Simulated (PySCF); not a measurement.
# SeO$_{2}$: energy and gradient calculation

- system: SeO$_{2}$ (selenium dioxide)
- method: HF/def2-SVP, RHF (PySCF 2.14.0)

The geometry comes from this level: GFN2-xTB. Figures and captions count atoms from 1; the log counts them from 0 in places.

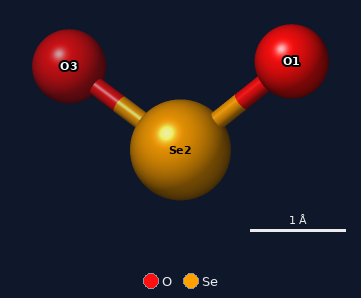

Figure 1. The input geometry (ball-and-stick view, seen at an oblique angle; atoms are numbered from 1 in the order of the input). Bond lengths as drawn: O–Se 1.57 Å.

Results in brief:

| quantity | value |
| --- | --- |
| outcome | converged |
| total energy | −2549.016937 hartree |
| basis functions | 60 |
| largest force | 1.603 eV/Å |
| HOMO | −12.89 eV |
| LUMO | −0.39 eV |
| dipole moment | 3.77 D |
| hardware | 1 thread of Intel Xeon @ 2.70GHz, 189 GiB of memory available, shared host |
| wall time | 5.4 s |
| peak memory | 0.13 GiB |

The input (job.py):
```python
from pyscf import gto, scf

system = gto.M(
    atom='mol.xyz',
    basis='def2-svp',
    verbose=4,
    max_memory=1860,
)

hf = scf.RHF(system)
hf.conv_tol = 1e-10
hf.kernel()
if not hf.converged:
    hf = hf.newton().run(hf.mo_coeff, hf.mo_occ)

etot = hf.e_tot
print('E(%s) = %.9f' % ('HF', etot))
grad = hf.nuc_grad_method().kernel()
hf.analyze()
```

File mol.xyz:
```
3
O2Se
O      0.451050    -1.230020     0.101400
Se    -0.535420    -0.070350    -0.271180
O      0.084370     1.300380     0.169780
```

Launch command:
```bash
OMP_NUM_THREADS=1 python job.py
```

What the program printed:
```
PySCF version 2.14.0

[INPUT] num. atoms = 3
[INPUT] num. electrons = 50
[INPUT] charge = 0
[INPUT] spin (= nelec alpha-beta = 2S) = 0
[INPUT] symmetry False subgroup None
[INPUT] Mole.unit = angstrom
[INPUT] Symbol           X                Y                Z      unit          X                Y                Z       unit  Magmom
[INPUT]  1 O      0.451050000000  -1.230020000000   0.101400000000 AA    0.852360968485  -2.324400927738   0.191618229031 Bohr   0.0
[INPUT]  2 Se    -0.535420000000  -0.070350000000  -0.271180000000 AA   -1.011797161615  -0.132942232863  -0.512455930460 Bohr   0.0
[INPUT]  3 O      0.084370000000   1.300380000000   0.169780000000 AA    0.159436193130   2.457362057862   0.320837701429 Bohr   0.0

nuclear repulsion = 196.88900900996
number of shells = 24
number of NR pGTOs = 122
number of NR cGTOs = 60
basis = def2-svp
ecp = {}

******** <class 'pyscf.scf.hf.RHF'> ********
method = RHF
initial guess = minao
damping factor = 0
level_shift factor = 0
DIIS = <class 'pyscf.scf.diis.CDIIS'>
diis_start_cycle = 1
diis_space = 8
diis_damp = 0
SCF conv_tol = 1e-10
SCF conv_tol_grad = None
SCF max_cycles = 50
direct_scf = True
direct_scf_tol = 1e-13
Set gradient conv threshold to 1e-05
Initial guess from minao.
init E= -2548.60836048769
  HOMO = -0.368258972147816  LUMO = -0.139260629465672  gap/eV = 6.23136
cycle= 1 E= -2548.86255939926  delta_E= -0.254  |g|= 0.839  |ddm|= 2.56
  HOMO = -0.39473536669255  LUMO = -0.0406544942478324  gap/eV = 9.63503
cycle= 2 E= -2548.91352199326  delta_E= -0.051  |g|= 0.742  |ddm|= 1.26
  HOMO = -0.479469632293762  LUMO = -0.0299553677556785  gap/eV = 12.23191
cycle= 3 E= -2549.0159732491  delta_E= -0.102  |g|= 0.0452  |ddm|= 0.569
  HOMO = -0.473986659907818  LUMO = -0.0150082775100611  gap/eV = 12.48944
cycle= 4 E= -2549.01676401115  delta_E= -0.000791  |g|= 0.0148  |ddm|= 0.0679
  HOMO = -0.474599941152546  LUMO = -0.0142812606512681  gap/eV = 12.52591
cycle= 5 E= -2549.0169213546  delta_E= -0.000157  |g|= 0.0039  |ddm|= 0.036
  HOMO = -0.473913958215405  LUMO = -0.0144287980335456  gap/eV = 12.50323
cycle= 6 E= -2549.0169366465  delta_E= -1.53e-05  |g|= 0.00106  |ddm|= 0.0111
  HOMO = -0.473788528698426  LUMO = -0.0142378480701586  gap/eV = 12.50501
cycle= 7 E= -2549.01693729366  delta_E= -6.47e-07  |g|= 0.000611  |ddm|= 0.00215
  HOMO = -0.473779254433832  LUMO = -0.0142126577530872  gap/eV = 12.50544
cycle= 8 E= -2549.01693739815  delta_E= -1.04e-07  |g|= 0.000187  |ddm|= 0.000698
  HOMO = -0.473772199272024  LUMO = -0.0142158740917973  gap/eV = 12.50516
cycle= 9 E= -2549.01693741133  delta_E= -1.32e-08  |g|= 4.62e-05  |ddm|= 0.000279
  HOMO = -0.473760381777188  LUMO = -0.0142136870120426  gap/eV = 12.50490
cycle= 10 E= -2549.01693741261  delta_E= -1.28e-09  |g|= 1.68e-05  |ddm|= 9.07e-05
  HOMO = -0.47375932612218  LUMO = -0.0142154684169098  gap/eV = 12.50483
cycle= 11 E= -2549.01693741291  delta_E= -2.96e-10  |g|= 4.93e-06  |ddm|= 5.21e-05
  HOMO = -0.473758307828469  LUMO = -0.0142147452665  gap/eV = 12.50482
cycle= 12 E= -2549.01693741292  delta_E= -1.46e-11  |g|= 1.72e-06  |ddm|= 1.69e-05
  HOMO = -0.473758081770478  LUMO = -0.0142148478828359  gap/eV = 12.50481
```

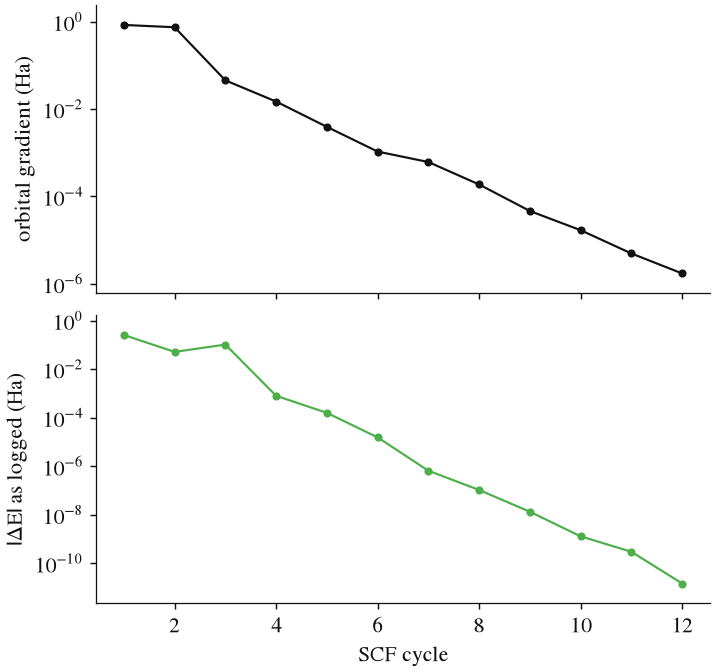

Figure 2. Convergence of the self-consistent field: orbital gradient and size of the energy change against the SCF cycle. The residual falls at every step.

```
Extra cycle  E= -2549.01693741292  delta_E=    0  |g|= 1.28e-06  |ddm|= 2.47e-06
converged SCF energy = -2549.01693741292
E(HF) = -2549.016937413

******** <class 'pyscf.grad.rhf.Gradients'> for <class 'pyscf.scf.hf.RHF'> ********
unit = Eh/Bohr
--------------- RHF gradients ---------------
         x                y                z
0 O     0.0134738333     0.0036247208     0.0070069621
1 Se    -0.0275832969    -0.0038496163    -0.0139926058
2 O     0.0141094636     0.0002248955     0.0069856437
----------------------------------------------
**** SCF Summaries ****
Total Energy =                       -2549.016937412923198
Nuclear Repulsion Energy =             196.889009009959750
One-electron Energy =                -3938.858228777524346
Two-electron Energy =                 1192.952282354641284
Two-electron Coulomb Energy =         1294.924460593606000
DFT Exchange-Correlation Energy =     -101.972178238964716
HOMO-LUMO gap [eV] =                    12.504808330195775
**** MO energy ****
MO #1   energy= -460.959527027255  occ= 2
MO #2   energy= -60.7824868273778  occ= 2
MO #3   energy= -54.3998819372233  occ= 2
MO #4   energy= -54.3979336981315  occ= 2
MO #5   energy= -54.397586535329   occ= 2
MO #6   energy= -20.5884379416054  occ= 2
MO #7   energy= -20.5884074782814  occ= 2
MO #8   energy= -9.07140512282116  occ= 2
MO #9   energy= -6.80797411741862  occ= 2
MO #10  energy= -6.80539882644669  occ= 2
MO #11  energy= -6.801188903527    occ= 2
MO #12  energy= -2.80039392851143  occ= 2
MO #13  energy= -2.79838929457466  occ= 2
MO #14  energy= -2.79536746065209  occ= 2
MO #15  energy= -2.79188966567506  occ= 2
MO #16  energy= -2.78898759368364  occ= 2
MO #17  energy= -1.41096332639282  occ= 2
MO #18  energy= -1.31116217058424  occ= 2
MO #19  energy= -0.843055281347275 occ= 2
MO #20  energy= -0.641238550189261 occ= 2
MO #21  energy= -0.635326023030983 occ= 2
MO #22  energy= -0.605869358156217 occ= 2
MO #23  energy= -0.502941209570279 occ= 2
MO #24  energy= -0.477268411510188 occ= 2
MO #25  energy= -0.473758081770478 occ= 2
MO #26  energy= -0.0142148478828359 occ= 0
MO #27  energy= 0.168070575108295  occ= 0
MO #28  energy= 0.206761159273684  occ= 0
MO #29  energy= 0.353777660857153  occ= 0
MO #30  energy= 0.589311658030842  occ= 0
MO #31  energy= 0.637616616685427  occ= 0
MO #32  energy= 0.645923923793282  occ= 0
MO #33  energy= 0.675863536145567  occ= 0
MO #34  energy= 0.68997430581894   occ= 0
MO #35  energy= 0.714591304173715  occ= 0
MO #36  energy= 0.877252627407415  occ= 0
MO #37  energy= 1.0133232585911    occ= 0
MO #38  energy= 1.22010933429773   occ= 0
MO #39  energy= 1.26335094493851   occ= 0
MO #40  energy= 1.27263650303856   occ= 0
MO #41  energy= 1.31076602398007   occ= 0
MO #42  energy= 1.31477045265598   occ= 0
MO #43  energy= 1.40466578575916   occ= 0
MO #44  energy= 1.50298975680744   occ= 0
MO #45  energy= 1.60534329294947   occ= 0
MO #46  energy= 2.93089898332384   occ= 0
MO #47  energy= 2.94328094179331   occ= 0
MO #48  energy= 2.94363189803342   occ= 0
MO #49  energy= 2.94462711058849   occ= 0
MO #50  energy= 2.95087725107214   occ= 0
MO #51  energy= 3.0699027207676    occ= 0
MO #52  energy= 3.08304727814553   occ= 0
MO #53  energy= 3.17500496035315   occ= 0
MO #54  energy= 3.21962717627696   occ= 0
MO #55  energy= 3.24238866745609   occ= 0
MO #56  energy= 3.42469384461855   occ= 0
MO #57  energy= 3.44890736907018   occ= 0
MO #58  energy= 3.55736680428138   occ= 0
MO #59  energy= 3.80031039202702   occ= 0
MO #60  energy= 4.00462347909231   occ= 0
 ** Mulliken pop on meta-lowdin orthogonal AOs  **
 ** Mulliken pop  **
pop of  0 O 1s            1.99998
pop of  0 O 2s            1.80218
pop of  0 O 3s            0.00504
pop of  0 O 2px           1.67269
pop of  0 O 2py           1.67291
pop of  0 O 2pz           1.58710
pop of  0 O 3px           0.00373
pop of  0 O 3py           0.00215
pop of  0 O 3pz           0.00466
pop of  0 O 3dxy          0.00513
pop of  0 O 3dyz          0.00234
pop of  0 O 3dz^2         0.00180
pop of  0 O 3dxz          0.00181
pop of  0 O 3dx2-y2       0.00300
pop of  1 Se 1s           2.00000
pop of  1 Se 2s           1.99998
pop of  1 Se 3s           1.99985
pop of  1 Se 4s           1.64392
pop of  1 Se 5s           0.03183
pop of  1 Se 2px          1.99999
pop of  1 Se 2py          1.99999
pop of  1 Se 2pz          1.99999
pop of  1 Se 3px          1.99995
pop of  1 Se 3py          1.99995
pop of  1 Se 3pz          1.99993
pop of  1 Se 4px          1.05793
pop of  1 Se 4py          0.66187
pop of  1 Se 4pz          0.90752
pop of  1 Se 5px          0.01719
pop of  1 Se 5py          0.03551
pop of  1 Se 5pz          0.00735
pop of  1 Se 3dxy         1.99983
pop of  1 Se 3dyz         1.99992
pop of  1 Se 3dz^2        1.99990
pop of  1 Se 3dxz         1.99994
pop of  1 Se 3dx2-y2      1.99990
pop of  1 Se 4dxy         0.02082
pop of  1 Se 4dyz         0.03442
pop of  1 Se 4dz^2        0.00981
pop of  1 Se 4dxz         0.00703
pop of  1 Se 4dx2-y2      0.03043
pop of  1 Se 5dxy         0.00246
pop of  1 Se 5dyz         0.00125
pop of  1 Se 5dz^2        0.00060
pop of  1 Se 5dxz         0.00024
pop of  1 Se 5dx2-y2      0.00161
pop of  2 O 1s            1.99998
pop of  2 O 2s            1.80229
pop of  2 O 3s            0.00504
pop of  2 O 2px           1.75914
pop of  2 O 2py           1.59451
pop of  2 O 2pz           1.57896
pop of  2 O 3px           0.00456
pop of  2 O 3py           0.00140
pop of  2 O 3pz           0.00459
pop of  2 O 3dxy          0.00418
pop of  2 O 3dyz          0.00342
pop of  2 O 3dz^2         0.00181
pop of  2 O 3dxz          0.00095
pop of  2 O 3dx2-y2       0.00370
 ** Mulliken atomic charges  **
charge of    0O =     -0.76455
charge of    1Se =      1.52910
charge of    2O =     -0.76455
Dipole moment(X, Y, Z, Debye): -3.33702, -0.43918, -1.69021
```

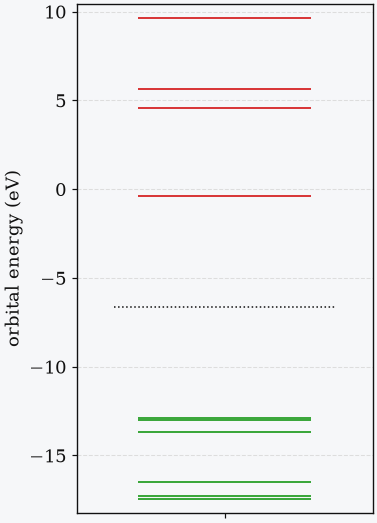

Figure 3. Orbital energies near the frontier; the dotted line parts filled from empty levels, and levels within 0.02 eV of each other stand side by side. Highest filled −12.89 eV, lowest empty −0.39 eV, 12.50 eV apart.
